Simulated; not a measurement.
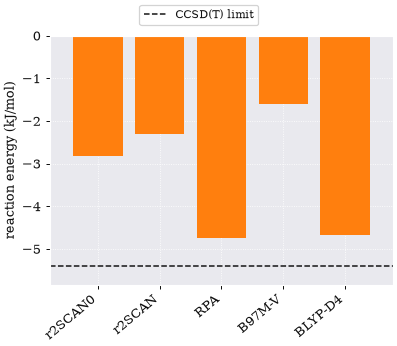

Electronic reaction energy of SiPH₄F (F[SiH2]P) + SiH₄Se ([SiH3][SeH]) → SiPH₅Se (P[SiH2][SeH]) + SiH₃F (F[SiH3]) (SMILES in brackets) at several levels (functionals in def2-TZVPP unless a basis is named), isolated molecules at PBE0-D4 triple-zeta geometries, minima by their frequencies, no zero-point or thermal terms. The line is frozen-core CCSD(T) at the basis limit (MP2 extrapolated from triple and quadruple zeta, plus CCSD(T) less MP2 in a smaller set). RPA holds a correlation term that converges slowly with the basis, so part of the distance to the limit is basis error. No dispersion term is added to r2SCAN0 and r2SCAN.

What do zero-point energy and temperature add?

Answer. Zero-point change 0.4 kJ/mol; at 298.15 K and 1 bar the CCSD(T) limit plus thermal terms gives an enthalpy of reaction of −4.7 and a free energy of −1.7 kJ/mol (harmonic PBE0-D4 modes, ideal gas).

Give the values.

Answer.
| level | kJ/mol | less CCSD(T) limit |
| --- | --- | --- |
| r2SCAN0 | −2.8 | 2.6 |
| r2SCAN | −2.3 | 3.1 |
| RPA | −4.7 | 0.7 |
| B97M-V | −1.6 | 3.8 |
| BLYP-D4 | −4.7 | 0.7 |
| CCSD(T) limit | −5.4 | 0.0 |

Note: no scalar relativity up to krypton; outer-core shells are correlated without core-valence functions, which makes the correlated values less sure.
